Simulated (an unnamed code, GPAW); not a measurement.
**A Ga chain with one Sn atom in line: relaxation, then transmission at several levels**

How well does a Ga chain with one Sn atom in line conduct once its atoms have relaxed, and how much do cheaper levels lose?

Method: unnamed-code plane waves; relaxation of the junction with the lead ends held; PAW set soft_1, in the first sound run; inputs show where later runs differ, in GPAW 26.7.0 and the unnamed code.

## Step 1: Set-up

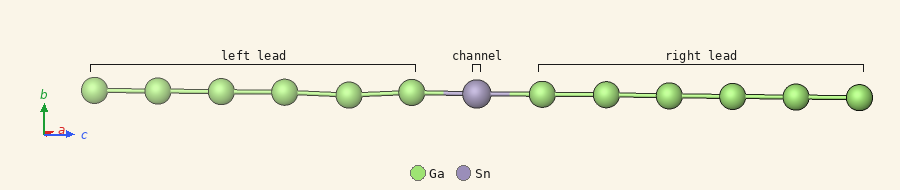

Start, viewed from the side, with the c axis across the page; gallium green, tin purple.

The cell holds 13 atoms: 12 Ga and 1 Sn. Its edges and angles: a = 9.000 Å, b = 9.000 Å, c = 33.323 Å, α = 90.0°, β = 90.0°, γ = 90.0°. Regions: left lead, 6 atoms (6 Ga); channel, 1 atom (1 Sn); right lead, 6 atoms (6 Ga). Vacuum lies along a and b. The structure is stacked along c, and the current runs across the ab planes.

## Step 2: Relaxing the atoms

Transmission follows bond lengths closely, so the atoms between the held lead ends are relaxed first, from a slightly shaken start that lets symmetry break.

input.yaml

```yaml
crystal:
  lattice:
    - [9.0, 0.0, 0.0]
    - [0.0, 9.0, 0.0]
    - [0.0, 0.0, 33.323]
  atoms:
    - { symbol: Ga, position: [0.5, 0.5, 0.0382618612] }
    - { symbol: Ga, position: [0.5, 0.5, 0.1147855835] }
    - { symbol: Ga, position: [0.5, 0.5, 0.1913093059] }
    - { symbol: Ga, position: [0.5, 0.5, 0.2678330282] }
    - { symbol: Ga, position: [0.5060891885, 0.4897388936, 0.3452192756] }
    - { symbol: Ga, position: [0.5002321241, 0.5043941667, 0.4212276469] }
    - { symbol: Sn, position: [0.5060908621, 0.5001058125, 0.4995352494] }
    - { symbol: Ga, position: [0.5019349497, 0.5014403562, 0.578798272] }
    - { symbol: Ga, position: [0.4991756539, 0.5023981356, 0.6562773304] }
    - { symbol: Ga, position: [0.5, 0.5, 0.7321669718] }
    - { symbol: Ga, position: [0.5, 0.5, 0.8086906941] }
    - { symbol: Ga, position: [0.5, 0.5, 0.8852144165] }
    - { symbol: Ga, position: [0.5, 0.5, 0.9617381388] }
kpoints:
  mp_grid: { grid: [1, 1, 3] }
hamiltonian:
  xc: pbe
  pseudopotentials: { kind: paw, paw: { folder: soft_1 } }
scf:
  occupations: { method: fermi_dirac, width: 0.1 }
relax:
  f_tol: 0.03
  max_steps: 80
  constraints: [{ sites: [0, 1, 2, 3, 9, 10, 11, 12] }]
```

On the command line:

```
dft run input.yaml --threads 4 --pin off --max-ram 8192MiB --backend cpu --events-out ev --progress --plain --runs-dir out
```

Numbers of over 12 decimals in the logs are rounded to 6 here.

Log:

```text
Engine: dft, x86_64-unknown-linux-gnu
Pseudopotentials: kind: paw
Pseudopotential: Ga, paw, valence charge 13, recommended cutoff 420 eV (normal), soft_1/Ga.paw
Pseudopotential: Sn, paw, valence charge 14, recommended cutoff 420 eV (normal), soft_1/Sn.paw
Functional definition: PBE
  parameter kappa = 0.804
  parameter beta = 0.066725
  exchange = pbe_x(kappa = kappa, mu = beta*pi^2/3)
  correlation = pbe_c(beta = beta)
Crystal: 13 atoms, lattice volume = 2699.163 Å³
Basis set: ecut = 420 eV, 52723 PW (Γ), exchange–correlation on 128×128×450 points (8 copies of the dense FFT grid, shifted against one another)
Bands: 102, of which v1, the nominal top of the filled ones, is band 85 counted from 1 (84 counted from 0)
Symmetry: 1 space group operations
Space group: P1 (ITA 1), of the structure as read, at distance tolerance 1.4e-4 Å
k-points: 2 of 3 (time reversal used)
Non-local potential: Ga, projectors of the file, l = 0: 2, l = 1: 2, l = 2: 3, l = 3: 1
Non-local potential: Sn, projectors of the file, l = 0: 2, l = 1: 2, l = 2: 2, l = 3: 1
PAW form: soft (Blöchl's): semilocal exchange-correlation on the pseudo side does not see the compensation charge
PAW one-centre angular grid: Ga, 590 points (default); XC on 64 Gauss nodes
PAW one-centre angular grid: Sn, 590 points (default); XC on 64 Gauss nodes
Initial density: superposition of atomic densities (neutral atoms: chi_scale 0, normalization atom)
Initial wavefunctions: pseudopotential atomic-orbital guess
Functional: x = pbe(κ = 0.804, μ = 0.219515), c = pbe(β = 0.066725)
SCF iter   1: F=—  HF=-51404.909612 eV  |F-HF|=—  |Δ(HF+E_count)|=         —  Δρ=8.05e-3  dr2=6.96e0  ethr=3.10e-3  ⟨swp⟩=5.5  Hψ=706  notcnv=0
preconditioner: auto → LDOS  [metal: Δε(μ)=0.158 eV  Ē_g=13.445 eV  σ=0.100 eV  W_gap=0.34  n_scr=246 (ndim 8)  ℏωp=9.0 eV  f_vac=0.716  D(μ)=22.43/eV (n_scr^D=84)  β→1.0]
SCF iter   2: F=—  HF=-51404.060646 eV  |F-HF|=—  |Δ(HF+E_count)|=   8.49e-1  Δρ=4.56e-3  dr2=6.42e0  ethr=3.10e-3  ⟨swp⟩=3.0  Hψ=313  notcnv=0
SCF iter   3: F=—  HF=-51403.839321 eV  |F-HF|=—  |Δ(HF+E_count)|=   2.21e-1  Δρ=1.12e-3  dr2=1.30e-1  ethr=3.10e-3  ⟨swp⟩=2.0  Hψ=223  notcnv=0
SCF iter   4: F=—  HF=-51403.852637 eV  |F-HF|=—  |Δ(HF+E_count)|=   1.33e-2  Δρ=7.88e-4  dr2=2.91e-2  ethr=7.66e-5  ⟨swp⟩=2.0  Hψ=414  notcnv=0
SCF iter   5: F=—  HF=-51403.849783 eV  |F-HF|=—  |Δ(HF+E_count)|=   2.85e-3  Δρ=6.59e-4  dr2=1.31e-2  ethr=1.71e-5  ⟨swp⟩=2.0  Hψ=368  notcnv=0
SCF iter   6: F=—  HF=-51403.842949 eV  |F-HF|=—  |Δ(HF+E_count)|=   6.83e-3  Δρ=1.17e-4  dr2=3.45e-3  ethr=7.70e-6  ⟨swp⟩=2.0  Hψ=324  notcnv=0
SCF iter   7: F=—  HF=-51403.843143 eV  |F-HF|=—  |Δ(HF+E_count)|=   1.94e-4  Δρ=3.93e-5  dr2=1.29e-4  ethr=2.03e-6  ⟨swp⟩=1.0  Hψ=204  notcnv=0
SCF iter   8: F=-51403.843139 eV  HF=-51403.843153 eV  |F-HF|=1.35e-5  |Δ(HF+E_count)|=   9.82e-6  Δρ=1.58e-5  dr2=1.93e-5  ethr=1.32e-8  ⟨swp⟩=3.0  Hψ=938  notcnv=0
SCF 1 converged in 8 iterations: F = -51403.843139 eV  dr2 = 1.93e-5
  greatest PAW one-centre occupation: 0.995 electrons in one spin orbital (limit 2), on the Ga atom at site 4 (counted from 0), in its partial waves of l = 2
relax step   1: F+E_penalty+E_count = -51403.84313917 eV  Δ(F+E_penalty+E_count) = +0.000e0 eV  max|allowed force component| = 1.620e-1 eV/Å  Δτ_max = 0.0000 Å  (8 SCF iters, dr2 threshold 2.25e-5 eV, accepted)
Initial density: handed on by an earlier stage of this run
Initial wavefunctions: those handed on with the density
iter 1 solved again at ethr=3.32e-5 eV; its pass at ethr=3.10e-3 eV (dr2=5.64e-2 eV) is discarded
SCF iter   1: F=—  HF=-51403.867954 eV  |F-HF|=—  |Δ(HF+E_count)|=         —  Δρ=5.51e-4  dr2=5.63e-2  ethr=3.32e-5  ⟨swp⟩=2.0  Hψ=517  notcnv=0
preconditioner: auto → LDOS  [metal: Δε(μ)=0.113 eV  Ē_g=13.487 eV  σ=0.100 eV  W_gap=0.27  n_scr=246 (ndim 8)  ℏωp=9.0 eV  f_vac=0.736  D(μ)=23.57/eV (n_scr^D=92)  β→1.0]
SCF iter   2: F=—  HF=-51403.864187 eV  |F-HF|=—  |Δ(HF+E_count)|=   3.77e-3  Δρ=2.10e-4  dr2=2.67e-3  ethr=3.31e-5  ⟨swp⟩=2.0  Hψ=276  notcnv=0
SCF iter   3: F=—  HF=-51403.864068 eV  |F-HF|=—  |Δ(HF+E_count)|=   1.19e-4  Δρ=9.85e-5  dr2=4.31e-4  ethr=1.57e-6  ⟨swp⟩=2.0  Hψ=378  notcnv=0
SCF iter   4: F=—  HF=-51403.863877 eV  |F-HF|=—  |Δ(HF+E_count)|=   1.90e-4  Δρ=3.35e-5  dr2=8.84e-5  ethr=2.54e-7  ⟨swp⟩=2.0  Hψ=376  notcnv=0
SCF iter   5: F=—  HF=-51403.863869 eV  |F-HF|=—  |Δ(HF+E_count)|=   8.47e-6  Δρ=1.59e-5  dr2=1.61e-5  ethr=5.20e-8  ⟨swp⟩=2.0  Hψ=360  notcnv=0
SCF iter   6: F=—  HF=-51403.863868 eV  |F-HF|=—  |Δ(HF+E_count)|=   8.51e-7  Δρ=6.38e-6  dr2=4.38e-6  ethr=9.49e-9  ⟨swp⟩=2.0  Hψ=363  notcnv=0
SCF iter   7: F=-51403.863867 eV  HF=-51403.863868 eV  |F-HF|=4.28e-7  |Δ(HF+E_count)|=   1.34e-7  Δρ=2.82e-6  dr2=7.25e-7  ethr=9.64e-10  ⟨swp⟩=5.0  Hψ=746  notcnv=0
SCF 2 converged in 7 iterations: F = -51403.863867 eV  dr2 = 7.25e-7
  greatest PAW one-centre occupation: 0.995 electrons in one spin orbital (limit 2), on the Ga atom at site 8 (counted from 0), in its partial waves of l = 2
relax step   2: F+E_penalty+E_count = -51403.86386743 eV  Δ(F+E_penalty+E_count) = -2.073e-2 eV  max|allowed force component| = 1.299e-1 eV/Å  Δτ_max = 0.0750 Å  (7 SCF iters, dr2 threshold 1.64e-6 eV, accepted)
SCF iter   1: F=—  HF=-51403.950943 eV  |F-HF|=—  |Δ(HF+E_count)|=         —  Δρ=9.13e-4  dr2=1.62e-1  ethr=2.44e-3  ⟨swp⟩=4.0  Hψ=388  notcnv=0
preconditioner: auto → LDOS  [metal: Δε(μ)=0.102 eV  Ē_g=13.484 eV  σ=0.100 eV  W_gap=0.25  n_scr=246 (ndim 8)  ℏωp=9.0 eV  f_vac=0.736  D(μ)=23.03/eV (n_scr^D=92)  β→1.0]
SCF iter   2: F=—  HF=-51403.949608 eV  |F-HF|=—  |Δ(HF+E_count)|=   1.33e-3  Δρ=4.93e-4  dr2=4.50e-2  ethr=9.55e-5  ⟨swp⟩=2.5  Hψ=419  notcnv=0
SCF iter   3: F=—  HF=-51403.947186 eV  |F-HF|=—  |Δ(HF+E_count)|=   2.42e-3  Δρ=1.10e-4  dr2=3.56e-3  ethr=2.65e-5  ⟨swp⟩=2.0  Hψ=216  notcnv=0
SCF iter   4: F=—  HF=-51403.947150 eV  |F-HF|=—  |Δ(HF+E_count)|=   3.63e-5  Δρ=7.95e-5  dr2=3.13e-4  ethr=2.10e-6  ⟨swp⟩=2.0  Hψ=316  notcnv=0
SCF iter   5: F=—  HF=-51403.947053 eV  |F-HF|=—  |Δ(HF+E_count)|=   9.67e-5  Δρ=3.88e-5  dr2=5.65e-5  ethr=1.84e-7  ⟨swp⟩=2.0  Hψ=366  notcnv=0
SCF iter   6: F=—  HF=-51403.947035 eV  |F-HF|=—  |Δ(HF+E_count)|=   1.81e-5  Δρ=1.15e-5  dr2=2.50e-5  ethr=3.33e-8  ⟨swp⟩=2.0  Hψ=362  notcnv=0
SCF iter   7: F=—  HF=-51403.947036 eV  |F-HF|=—  |Δ(HF+E_count)|=   8.53e-7  Δρ=5.73e-6  dr2=2.65e-6  ethr=1.47e-8  ⟨swp⟩=2.0  Hψ=220  notcnv=0
SCF iter   8: F=-51403.947035 eV  HF=-51403.947035 eV  |F-HF|=6.97e-7  |Δ(HF+E_count)|=   2.24e-7  Δρ=2.25e-6  dr2=9.17e-7  ethr=6.20e-10  ⟨swp⟩=5.0  Hψ=756  notcnv=0
SCF 3 converged in 8 iterations: F = -51403.947035 eV  dr2 = 9.17e-7
relax step   3: F+E_penalty+E_count = -51403.94703463 eV  Δ(F+E_penalty+E_count) = -8.317e-2 eV  max|allowed force component| = 2.170e-1 eV/Å  Δτ_max = 0.2000 Å  (8 SCF iters, dr2 threshold 1.05e-6 eV, accepted)
[... from here on, the SCF cycles and remarks between the steps are left out ...]
relax step   4: F+E_penalty+E_count = -51404.07530735 eV  Δ(F+E_penalty+E_count) = -1.283e-1 eV  max|allowed force component| = 1.694e-1 eV/Å  Δτ_max = 0.1949 Å  (6 SCF iters, dr2 threshold 3.03e-5 eV, accepted)
relax step   5: F+E_penalty+E_count = -51404.16533747 eV  Δ(F+E_penalty+E_count) = -9.003e-2 eV  max|allowed force component| = 1.750e-1 eV/Å  Δτ_max = 0.1953 Å  (6 SCF iters, dr2 threshold 1.75e-5 eV, accepted)
relax step   6: F+E_penalty+E_count = -51404.22005370 eV  Δ(F+E_penalty+E_count) = -5.472e-2 eV  max|allowed force component| = 1.020e-1 eV/Å  Δτ_max = 0.2000 Å  (6 SCF iters, dr2 threshold 1.87e-5 eV, accepted)
relax step   7: F+E_penalty+E_count = -51404.25781702 eV  Δ(F+E_penalty+E_count) = -3.776e-2 eV  max|allowed force component| = 9.453e-2 eV/Å  Δτ_max = 0.1954 Å  (8 SCF iters, dr2 threshold 3.54e-6 eV, accepted)
relax step   8: F+E_penalty+E_count = -51404.27843560 eV  Δ(F+E_penalty+E_count) = -2.062e-2 eV  max|allowed force component| = 4.104e-2 eV/Å  Δτ_max = 0.1967 Å  (7 SCF iters, dr2 threshold 3.04e-6 eV, accepted)
relax step   9: F+E_penalty+E_count = -51404.29466277 eV  Δ(F+E_penalty+E_count) = -1.623e-2 eV  max|allowed force component| = 2.922e-2 eV/Å  Δτ_max = 0.2000 Å  (9 SCF iters, accepted)
relax step  10: F+E_penalty+E_count = -51404.30682102 eV  Δ(F+E_penalty+E_count) = -1.216e-2 eV  max|allowed force component| = 2.552e-2 eV/Å  Δτ_max = 0.1983 Å  (9 SCF iters, accepted)
relax step  11: F+E_penalty+E_count = -51404.31686401 eV  Δ(F+E_penalty+E_count) = -1.004e-2 eV  max|allowed force component| = 2.562e-2 eV/Å  Δτ_max = 0.1950 Å  (9 SCF iters, accepted)
SCF iter   1: F=—  HF=-51404.329356 eV  |F-HF|=—  |Δ(HF+E_count)|=         —  Δρ=1.13e-3  dr2=6.81e-2  ethr=2.82e-4  ⟨swp⟩=5.5  Hψ=599  notcnv=0
preconditioner: auto → LDOS  [metal: Δε(μ)=0.031 eV  Ē_g=13.394 eV  σ=0.100 eV  W_gap=0.08  n_scr=246 (ndim 8)  ℏωp=9.0 eV  f_vac=0.732  D(μ)=22.45/eV (n_scr^D=84)  β→1.0]
SCF iter   2: F=—  HF=-51404.325772 eV  |F-HF|=—  |Δ(HF+E_count)|=   3.58e-3  Δρ=5.40e-4  dr2=1.12e-2  ethr=4.01e-5  ⟨swp⟩=2.0  Hψ=439  notcnv=0
SCF iter   3: F=—  HF=-51404.324166 eV  |F-HF|=—  |Δ(HF+E_count)|=   1.61e-3  Δρ=1.46e-4  dr2=1.31e-3  ethr=6.60e-6  ⟨swp⟩=2.0  Hψ=378  notcnv=0
SCF iter   4: F=—  HF=-51404.324137 eV  |F-HF|=—  |Δ(HF+E_count)|=   2.91e-5  Δρ=6.58e-5  dr2=1.79e-4  ethr=7.69e-7  ⟨swp⟩=2.0  Hψ=376  notcnv=0
SCF iter   5: F=—  HF=-51404.324139 eV  |F-HF|=—  |Δ(HF+E_count)|=   1.29e-6  Δρ=3.25e-5  dr2=4.14e-5  ethr=1.05e-7  ⟨swp⟩=2.0  Hψ=363  notcnv=0
SCF iter   6: F=—  HF=-51404.324025 eV  |F-HF|=—  |Δ(HF+E_count)|=   1.14e-4  Δρ=9.24e-6  dr2=7.50e-6  ethr=2.43e-8  ⟨swp⟩=2.0  Hψ=359  notcnv=0
SCF iter   7: F=—  HF=-51404.324025 eV  |F-HF|=—  |Δ(HF+E_count)|=   7.18e-7  Δρ=3.86e-6  dr2=1.41e-6  ethr=4.41e-9  ⟨swp⟩=2.0  Hψ=378  notcnv=0
SCF iter   8: F=—  HF=-51404.324025 eV  |F-HF|=—  |Δ(HF+E_count)|=   1.05e-7  Δρ=1.74e-6  dr2=2.82e-7  ethr=8.28e-10  ⟨swp⟩=2.0  Hψ=377  notcnv=0
SCF iter   9: F=-51404.324025 eV  HF=-51404.324025 eV  |F-HF|=2.77e-8  |Δ(HF+E_count)|=   1.93e-8  Δρ=7.92e-7  dr2=4.93e-8  ethr=5.88e-11  ⟨swp⟩=5.0  Hψ=624  notcnv=0
SCF 12 converged in 9 iterations: F = -51404.324025 eV  dr2 = 4.93e-8
relax step  12: F+E_penalty+E_count = -51404.32402546 eV  Δ(F+E_penalty+E_count) = -7.161e-3 eV  max|allowed force component| = 2.147e-2 eV/Å  Δτ_max = 0.1931 Å  (9 SCF iters, accepted)
SCF converged after 9 iterations
Free energy (F): -51404.324025 eV
Harris-Foulkes:  -51404.324025 eV  (|F-HF|=2.77e-8)
Internal energy: -51403.606155 eV  (E = F + TS)
E sigma→0 (E₀):  -51403.965090 eV
Entropy (-TS):   -0.717871 eV (-55.221 meV/atom)
Fermi energy:    -2.522947 eV
--- Per-component energies (eV) ---
  E_band       = -2597.088602
  E_kinetic    = 1474.088258
  E_local      = -43407.572342  (includes V_loc(G=0)·N_el)
  E_nonlocal   = -1049.738231
  E_hartree    = 23052.291731
  E_xc         = -870.893285
  E_vxc        = -725.425253  (∫ρ·V_xc dr)
  E_paw        = -28149.013170  (= ΣΔE_a)
  E_vpaw       = -4993.017291  (= ΣTr[D̂ρ^β])
  E_aug_tail   = -0.002080  (compensation charges beyond the density's cutoff)
  E_ewald      = -2452.767035
  E_smearing   = -0.717871  (= −TS)
  E_closure    = 0.000000  (closes the sum)
  Σ components = -51404.324025   (vs F -51404.324025, Δ=0.00e0)
--- Forces (eV/Å), atoms counted from 1 ---
  atom   1  Ga    -0.02336532     0.02139333     0.04045255
  atom   2  Ga     0.02330693    -0.00947178     0.05581897
  atom   3  Ga     0.08935376    -0.05094662    -0.19776889
  atom   4  Ga    -0.09865452     0.04609293     0.37262464
  atom   5  Ga    -0.00290539     0.01027996    -0.00199814
  atom   6  Ga     0.02031170    -0.00218705     0.01665771
  atom   7  Sn    -0.00612226     0.00060833    -0.00749252
  atom   8  Ga     0.01648043    -0.00752296     0.00013277
  atom   9  Ga    -0.01727824    -0.00313808     0.02146782
  atom  10  Ga    -0.08949237     0.01821149    -0.42725704
  atom  11  Ga     0.08903169    -0.01323442     0.22067266
  atom  12  Ga     0.02901891    -0.00598298    -0.06011744
  atom  13  Ga    -0.02969751    -0.00410894    -0.03323659
  max |Σ_I F_I| component: 4.35e-5 eV/Å
--- Relaxed structure (12 steps of the walk, 12 accepted, 0 SCFs on fresh bases) ---
  F+E_penalty+E_count = -51404.32402546 eV   max|allowed force component| = 2.147e-2 eV/Å
  atoms:
    - { symbol: Ga, position: [0.5, 0.5, 0.0382618612] }
    - { symbol: Ga, position: [0.5, 0.5, 0.114786] }
    - { symbol: Ga, position: [0.5, 0.5, 0.1913093059] }
    - { symbol: Ga, position: [0.5, 0.5, 0.2678330282] }
    - { symbol: Ga, position: [0.593701, 0.451711, 0.345440] }
    - { symbol: Ga, position: [0.501518, 0.493682, 0.423211] }
    - { symbol: Sn, position: [0.605068, 0.465078, 0.498536] }
    - { symbol: Ga, position: [0.502721, 0.501374, 0.573738] }
    - { symbol: Ga, position: [0.599333, 0.480683, 0.652494] }
    - { symbol: Ga, position: [0.5, 0.5, 0.7321669718] }
    - { symbol: Ga, position: [0.5, 0.5, 0.808691] }
    - { symbol: Ga, position: [0.5, 0.5, 0.8852144165] }
    - { symbol: Ga, position: [0.5, 0.5, 0.961738] }
```

It took 1.8 min on 4 threads of Intel Xeon Platinum 8488C (Sapphire Rapids), shared host; peak memory 2.9 GiB; 6.6 min of CPU time.

Relaxation path:

```csv
step,energy less that of the first step (eV),largest force component (eV/Å)
1,0.0000,0.1620
2,-0.0207,0.1299
3,-0.1039,0.2170
4,-0.2322,0.1694
5,-0.3222,0.1750
6,-0.3769,0.1020
7,-0.4147,0.0945
8,-0.4353,0.0410
9,-0.4515,0.0292
10,-0.4637,0.0255
11,-0.4737,0.0256
12,-0.4809,0.0215
```

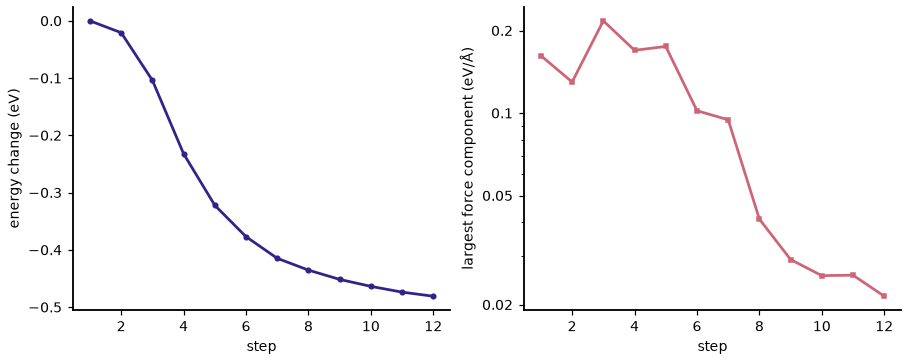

Energy and largest force along the relaxation.

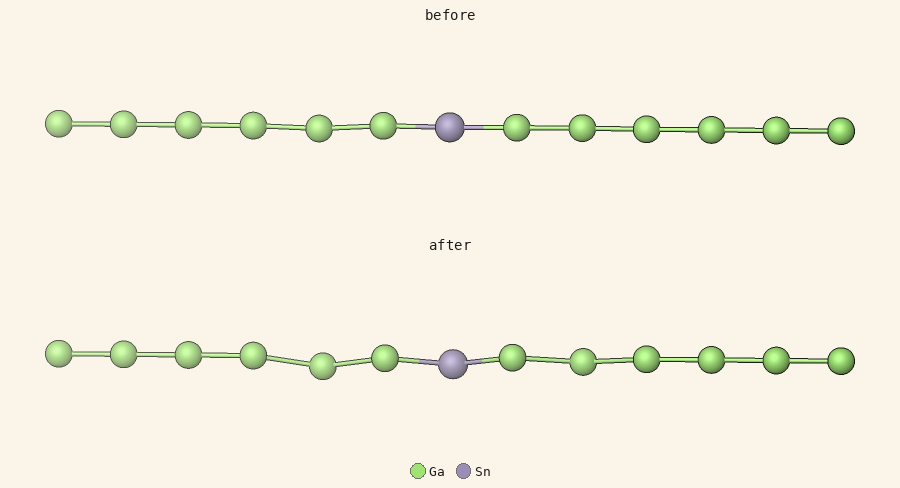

Before and after, at one scale.

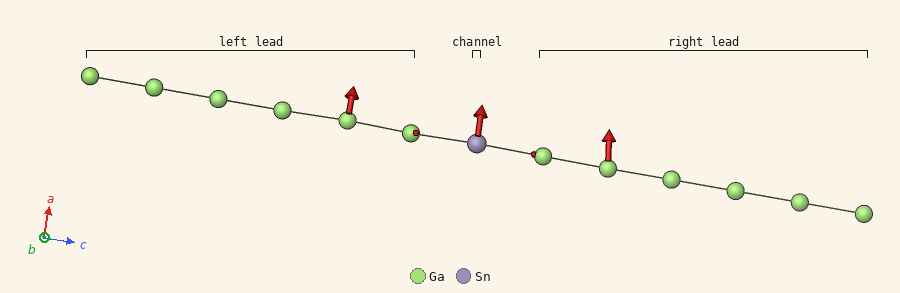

Displacements in the relaxation, exaggerated; the longest in the cell stands for 0.95 Å.

The atoms that moved most (Å):

```csv
atom,dx,dy,dz,length
Sn7,0.891,-0.315,-0.033,0.946
Ga9,0.901,-0.195,-0.126,0.931
Ga5,0.789,-0.342,0.007,0.860
Ga8,0.007,-0.001,-0.169,0.169
Ga6,0.012,-0.096,0.066,0.117
```

Numbers from this step:

- free energy: -51404.3240 eV
- smearing term TS: 0.7179 eV
- symmetry operations: 1

The relaxation lowered the energy of the cell by 0.481 eV.

(Continued in part 2 of 4.)

[Logs are printed without paths, hosts, clocks, repeated set-up lines and the standing remarks that a program may print on its own settings, such as how far it seeks lower states.]

[Hosts, paths, dates, database ids (printed as entryN), source tags and the programs' standing remarks are cut or masked in the printed files.]
